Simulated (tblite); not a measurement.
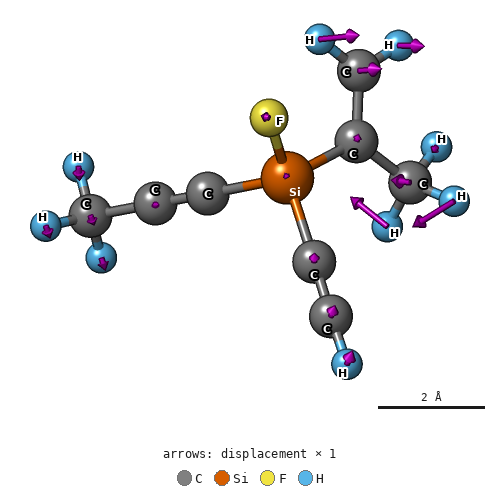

This is a relaxation of C8H9FSi. The starting structure is drawn; purple arrows show the displacements, at their true length. The two geometries are superimposed by the best rigid fit.

A ball-and-stick model, seen from a free direction.

The calculation used GFN2-xTB geometry optimisation, gas phase (tblite). 

**Atoms of which element are displaced furthest, and by how much?**

Hydrogen: up to 1.06 Å, against 0.59 Å for carbon.

**What did the optimiser do to the structure, and how much energy did it gain?**

The largest move after the best rigid fit is that of an H atom, 1.06 Å. Largest moves by element: H 1.06 Å, C 0.59 Å, F 0.19 Å, Si 0.12 Å. Near-neighbour distances that change, for instance: F–Si 1.693 → 1.621 Å, C–Si 1.821 → 1.887 Å, C–C 1.474 → 1.444 Å, C–H 1.118 → 1.090 Å. Bond angles that change, for instance: Si–C–C 125.6° → 116.3°, H–C–H 114.6° → 109.0°, C–C–C 116.8° → 121.6°. Among other motions, groups turn about C–Si by about 30°. Over 144 geometry steps the energy falls by 36.6 kJ/mol. Cost: 1.1 s on 1 thread of Arm Neoverse V2, on a shared host.
